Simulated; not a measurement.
## Hg2C (model cell, started as cuprite): vibrational entropy S against temperature, fitted and tested on a withheld row

System: Hg2C (model cell, started as cuprite), 2 C and 4 Hg in the cell, space group Pn-3m. Cell as run: a = 4.882, b = 4.882, c = 4.882 Å, angles 90.0, 90.0, 90.0°, 6 atoms. From the study “Hg2C (model cell, started as cuprite): from the cell to its phonons”.

Method: DFT PBEsol, scalar-relativistic, plane waves, PAW. Settings shared by all rows: cutoff 420 eV, 6×6×6 k-mesh, 2×2×2 q-mesh, fixed occupations. The program's warnings: phonon interpolation lacks quadrupole term. Without the field, the optical modes at Γ span 53 to 640 cm⁻¹. With the macroscopic field of the longitudinal modes the top of the zone-centre spectrum lies at 659 cm⁻¹, against 640 cm⁻¹ without it. Spin-orbit coupling is left out, which can matter for the heavy elements here. The starting cell was built on a prototype and not taken from a measurement, so the phase need not exist. These are harmonic frequencies at zero temperature: anharmonic shifts, linewidths and thermal expansion are left out.

Harmonic thermodynamic functions per atom, from the density of states. Interpolated from a 2×2×2 q mesh.

Results; the value marked ? is withheld:

| temperature (K) | vibrational entropy S (J/mol-atom/K) |
| --- | --- |
| 0 | 0.00 |
| 50 | 7.67 |
| 100 | 16.60 |
| 200 | 27.92 |
| 300 | ? |
| 400 | 42.03 |
| 500 | 47.09 |
| 600 | 51.35 |
| 700 | 55.01 |
| 800 | 58.22 |
| 900 | 61.08 |
| 1000 | 63.65 |

What vibrational entropy S should the row at temperature = 300 K hold? Fit a suitable law to the other rows.

**Law.** At high temperature the harmonic entropy is S = 3R [ln(T/θ₀) + 1] + b/T², with kθ₀ the geometric mean of ħω, so S − 3R ln T is a straight line in 1/T² (3R = 24.943 J/(mol K), T in K). Only rows from 300 K up are used. In symbols, S − 3R ln T = c0 + c1 (10⁴/T²), with vibrational entropy S in J/mol-atom/K.

**Fit.** Least squares on 7 rows: the means are 0.026951 for 10⁴/T² and -108.245 for S − 3R ln T; the sums about the means are Sxx = 0.00210642 and Sxy = 0.0497334. So c1 = Sxy/Sxx = 23.6104 and c0 = -108.245 − c1 × 0.026951 = -108.881.

| temperature (K) | 10⁴/T² | S − 3R ln T | computed | fit | computed − fit |
| --- | --- | --- | --- | --- | --- |
| 400 | 0.0625 | -107.4175 | 42.03 | 42.042 | -0.012 |
| 500 | 0.04 | -107.9235 | 47.09 | 47.077 | 0.013 |
| 600 | 0.027778 | -108.2112 | 51.35 | 51.336 | 0.014 |
| 700 | 0.020408 | -108.3962 | 55.01 | 55.007 | 0.003 |
| 800 | 0.015625 | -108.5169 | 58.22 | 58.225 | -0.005 |
| 900 | 0.012346 | -108.5949 | 61.08 | 61.085 | -0.005 |
| 1000 | 0.01 | -108.6529 | 63.65 | 63.658 | -0.008 |

The intercept is 3R (1 − ln θ₀), so θ₀ = exp(1 − c0/3R) = 214 K, or 149 cm⁻¹.

**Prediction.** At temperature = 300 K, 10⁴/T² = 0.11111, the fit gives S − 3R ln T = -106.2576, so the law predicts 36.014 J/mol-atom/K. The computed value is 35.83 J/mol-atom/K, 0.184 below the prediction (0.5 % of it). The row lies beyond the fitted rows, so this is an extrapolation.

So the prediction fails: the law follows the fitted rows but not this one.

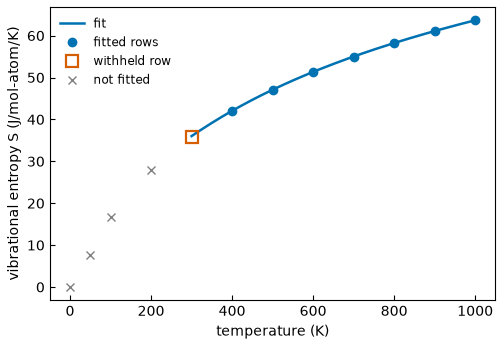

The rows, the fitted law and the withheld row.

The run (DFPT phonons, PBEsol, Hg2C, 6 atoms, k-mesh 6×6×6, cutoff 420 eV, q-mesh 2×2×2) took 70 s on 8 threads of Arm Neoverse V2, shared host.

[Hosts, paths, dates, database ids (printed as entryN), source tags and the programs' standing remarks are cut or masked in the printed files.]
